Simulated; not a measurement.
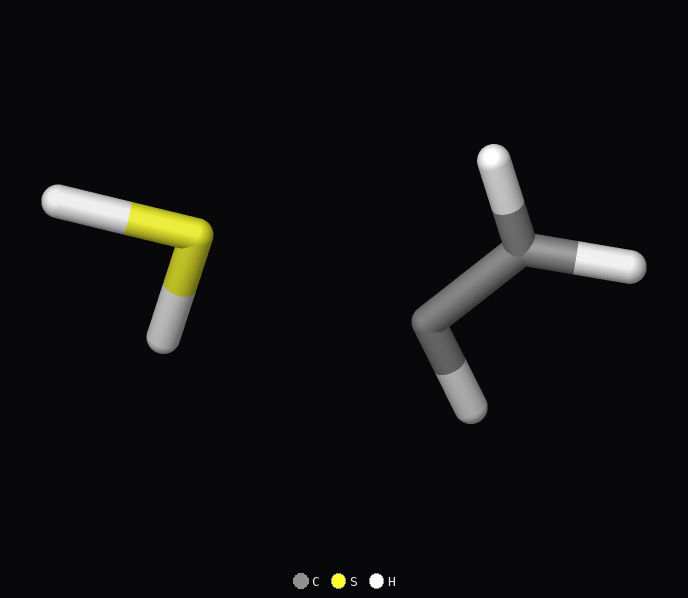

State: charge −1, singlet. The geometry was computed by an optimisation with PBE0-D4/def2-TZVPD. No frequency run is at hand to confirm it as a minimum. Method: RKS B3LYP-D4/def2-TZVPPD.

Computed properties:

The species is C₂H₅S⁻.
- dispersion correction: −22.0 kJ/mol

Timing: the B3LYP-D4/def2-TZVPPD run behind this (8 atoms in its input) took 3.9 s on 2 threads of Arm Neoverse V2. The host was shared with other jobs. The program was a development build.
